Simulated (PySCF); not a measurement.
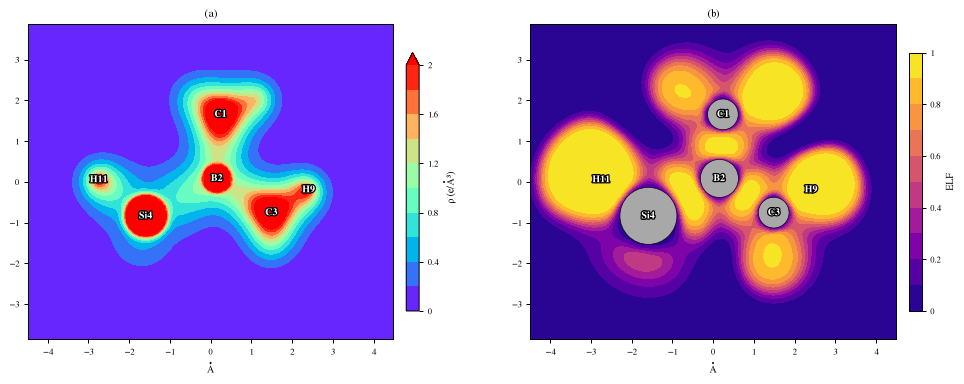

Figure 1: C$_{2}$H$_{9}$BSi (SMILES CB(C)[SiH3]). (a) total electron density; (b) ELF on the plane of atoms C1, B2 and Si4. Grey discs cover the atomic cores in the ELF map.

Geometry: GFN2-xTB.

Level of theory: PBE0/pcSseg-1, SCF density, gas phase, non-relativistic (PySCF).

Input file:

```
{"job": {"kind": "nmr", "xc": "PBE0", "basis": "pcSseg-1"}, "charge": 0, "multiplicity": 1}
C     -0.434713     1.611458    -0.106713
B     -0.150484     0.062763    -0.051870
C     -1.367350    -0.935729     0.043150
Si     1.694044    -0.625874     0.000498
H     -0.334164     2.004207     0.908235
H     -1.434636     1.879637    -0.445090
H      0.285679     2.166215    -0.706507
H     -1.437412    -1.303417     1.069249
H     -2.334952    -0.500863    -0.203681
H     -1.232193    -1.824610    -0.572289
H      2.742790     0.400101    -0.122341
H      1.985553    -1.587549    -1.076409
H      2.013448    -1.345852     1.246041
```

Command:

```sh
OMP_NUM_THREADS=1 python probes_run.py task.json out
```

Question: What do the fields say about this system?

Answer: The section cuts through C, B, Si and H sites.
C–B (1.58 Å): ρ is about 1.4 e/Å³ halfway; the ELF peaks at about 1 between the atoms, as expected for a shared electron pair.
Si–B (1.97 Å): ρ is about 0.84 e/Å³ halfway; the ELF peaks at about 1 between the atoms, as expected for a covalent bond.
C–H (1.09 Å): ρ is about 1.9 e/Å³ halfway; the ELF climbs to about 1 towards the hydrogen, as it does in any bond to H: a covalent bond by its length.
Si–H (1.47 Å): ρ at the midpoint is about 0.78 e/Å³; the ELF climbs to about 1 towards the hydrogen.

Timing: the PBE0/pcSseg-1 NMR shielding run behind this (13 atoms in its input) took 19 s (wall time) on one thread of Arm Neoverse V1, with a peak memory of 0.56 GiB. The host was shared with other jobs, which can slow a run.
